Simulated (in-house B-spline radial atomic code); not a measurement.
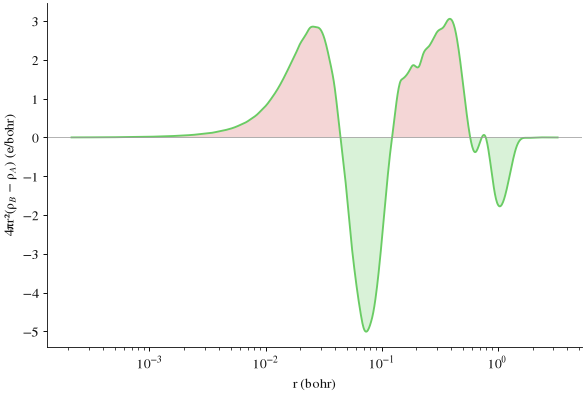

The Pu⁶⁹⁺ ion was computed in two configurations: [Ar] 3d6 5g1 (open shells shared over both j by 2j + 1); [Ne] 3s2 3p5 3d7 7f1 (open shells shared over both j by 2j + 1). Level of theory: Dirac-Hartree-Fock, average of configuration, Fermi nucleus, basis-set limit. Computed with an in-house B-spline radial code.

The plot shows the radial density of run B less that of run A; on the logarithmic r axis, areas aren't charges.

> Assign A and B and describe the change of the density.

A is [Ne] 3s2 3p5 3d7 7f1 (open shells shared over both j by 2j + 1); B is [Ar] 3d6 5g1 (open shells shared over both j by 2j + 1). B holds 1.0 electrons more than A where the difference is positive (most at r = 0.39 bohr) and 1.0 electrons fewer where it is negative (most at r = 0.074 bohr), with no net change. The energy of B less that of A is −2266 eV.

Time and hardware: of two timed runs behind this, the shorter took 0.62 s of wall time and the longer 0.64 s, on one thread (processor not recorded).
